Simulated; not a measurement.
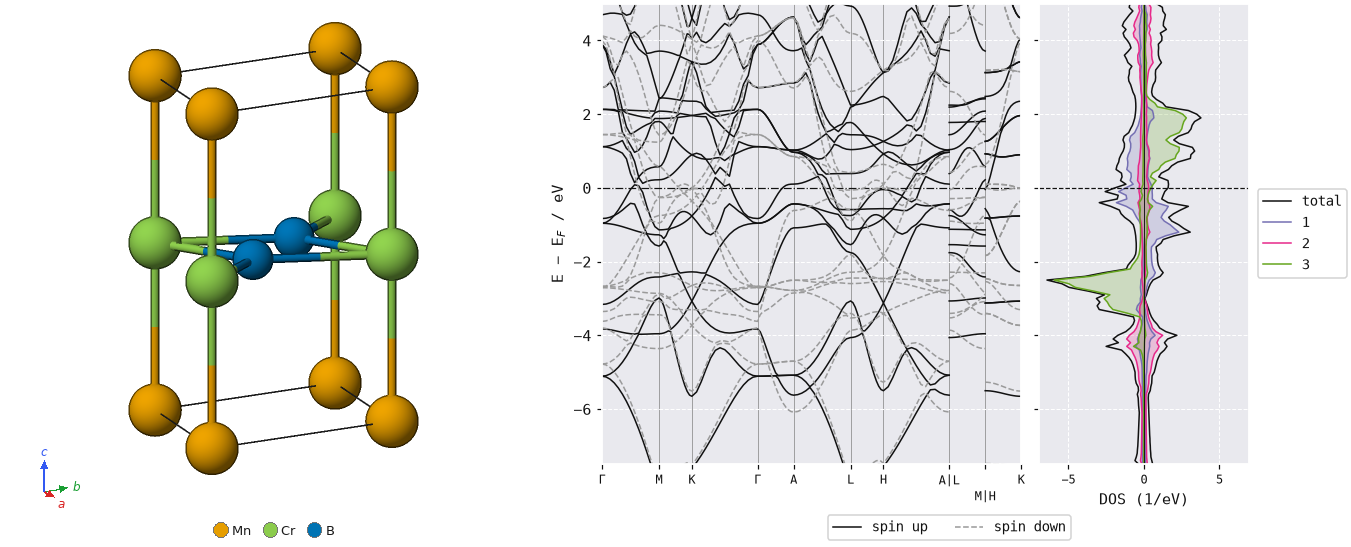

Band structure and density of states, beside the structure. Energies are counted from the Fermi level. The partial curves are projected on Löwdin-orthogonalised atomic shells. Spin-down states are drawn negative.

Structure: MnCrB₂, space group P6/mmm (No. 191), 4 atoms in the cell; a = 3.54 Å, b = 3.54 Å, c = 4.84 Å, α = 90.00°, β = 90.00°, γ = 120.00°.

DFT PBE, scalar-relativistic, plane waves, PAW, spin-polarised, 18×18×10 k mesh, 420 eV cutoff, Gaussian smearing of 0.1 eV.

> Assign each number in the legend. The candidates: B 2p, Cr 3d, Mn 3d.

1 is Cr 3d; 2 is B 2p; 3 is Mn 3d.

> Metal, semiconductor or insulator?

A metal: bands cross the Fermi level along this path.

The structure is an invented one, so it need not be a known or stable phase.

Run time: the run behind this (4 atoms in its input, 2 SCF iterations) needed 2.4 min of wall time on one thread of Intel Xeon Platinum 8259CL (Skylake/Cascade Lake), with a peak memory of 0.77 GiB. The host was shared, so the time is rough. The program was a development build.
